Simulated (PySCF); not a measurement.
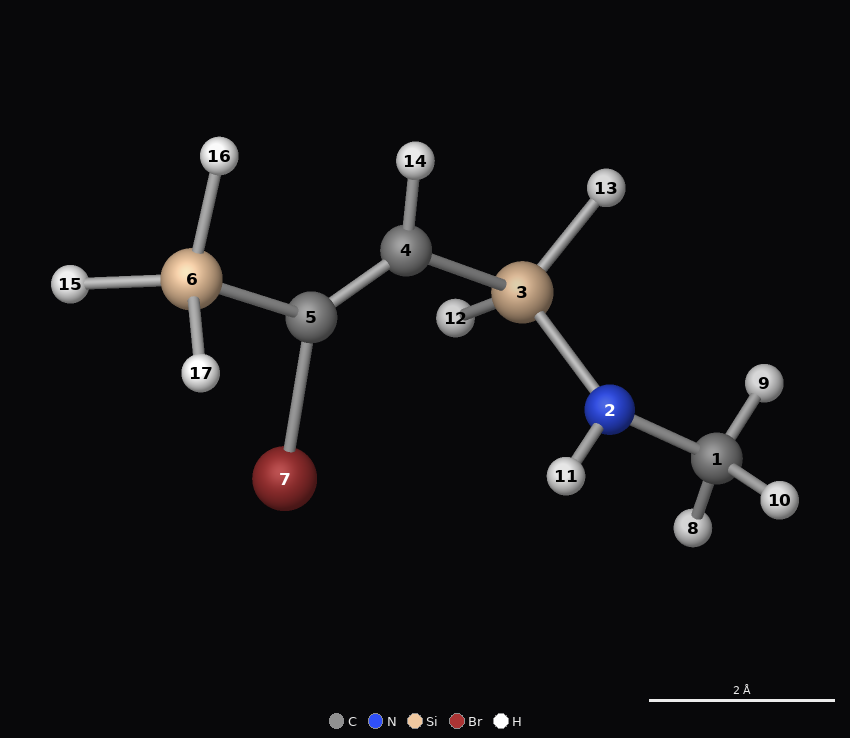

Computed geometry: GFN2-xTB optimisation. No frequency run is at hand to confirm it as a minimum.

### How are the neighbours of atom 1 arranged?

C1 has 4 neighbours (N2 at 1.44, H8 at 1.10, H9 at 1.09, H10 at 1.09 Å); the arrangement is tetrahedral.

### Describe the coordination of atom 4.

C4 has 3 neighbours (Si3 at 1.89, C5 at 1.32, H14 at 1.08 Å); the arrangement is trigonal planar.

### How are the neighbours of atom 3 arranged?

Si3 has 4 neighbours (N2 at 1.72, C4 at 1.89, H12 at 1.47, H13 at 1.46 Å); the arrangement is tetrahedral.

### How are the neighbours of atom 5 arranged?

C5 has 3 neighbours (C4 at 1.32, Si6 at 1.89, Br7 at 1.93 Å); the arrangement is trigonal planar.

### What is the dihedral angle Si3–C4–C5–Br7?

1° in size, that is syn (eclipsed).

Cost: the TDDFT B3LYP/def2-SVPD run behind this (17 atoms in its input) took 1.8 min of wall time on one thread of Intel Xeon at 2.7 GHz, with a peak memory of 0.99 GiB. The host was shared with other jobs.
